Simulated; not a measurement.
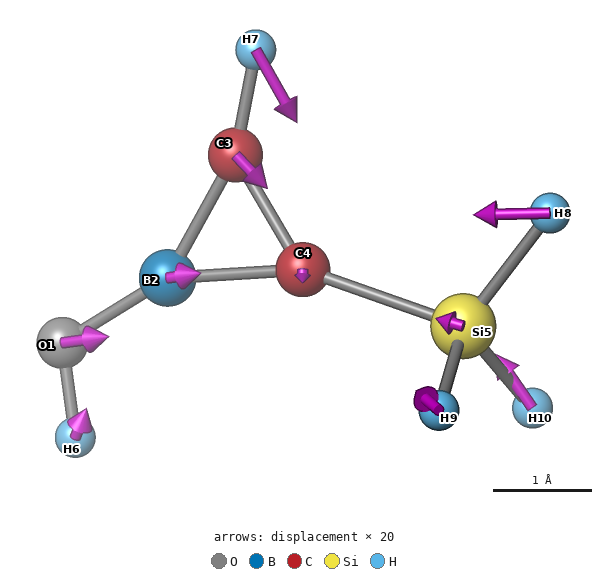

A relaxation of C2H5BOSi. The starting structure is drawn; purple arrows show the displacements, 20 times their true length. The two geometries are superimposed by the best rigid fit.

A ball-and-stick model, seen at a tilt.

The start comes from PBE-D4/def2-SVP.

These are results of RKS PBE0-D4/def2-TZVP, not measurements.

Input
```yaml
crystal:
  periodic: [false, false, false]
  atoms:
    - {symbol: O, position_ang: [-1.963403, 0.327428, -1.965898]}
    - {symbol: B, position_ang: [-0.806787, -0.010607, -1.341150]}
    - {symbol: C, position_ang: [0.549492, -0.603655, -1.356258]}
    - {symbol: C, position_ang: [0.115981, -0.096223, -0.150904]}
    - {symbol: Si, position_ang: [0.715706, 0.114559, 1.603880]}
    - {symbol: H, position_ang: [-2.592447, 0.760768, -1.361651]}
    - {symbol: H, position_ang: [1.468914, -1.096742, -1.712149]}
    - {symbol: H, position_ang: [2.082307, -0.484317, 1.807614]}
    - {symbol: H, position_ang: [0.768841, 1.582096, 1.933643]}
    - {symbol: H, position_ang: [-0.255505, -0.544408, 2.545772]}
basis:
  gaussian: {orbitals: def2-TZVP}
hamiltonian: {xc: pbe0, dispersion: d4}
relax: {f_tol: 0.005, max_steps: 150}
```

Which element moves most?

Answer. Hydrogen: up to 0.043 Å, against 0.028 Å for oxygen.

Describe the change and its energy.

Answer. Over 4 geometry steps the energy falls by 4.23 kJ/mol. Largest force component: 0.74 eV/Å at the start, 0.004 eV/Å at the end. The atom that moves furthest after the best rigid fit is H7 (0.043 Å). By element the largest moves are H 0.043 Å, O 0.028 Å, C 0.024 Å, B 0.020 Å, Si 0.016 Å. Near-neighbour distances that change, for instance: B2–C4 1.508 → 1.489 Å, B2–C3 1.480 → 1.461 Å, C3–H7 1.102 → 1.083 Å, Si5–H10 1.505 → 1.486 Å. The run took about 70 core-seconds on a shared host.
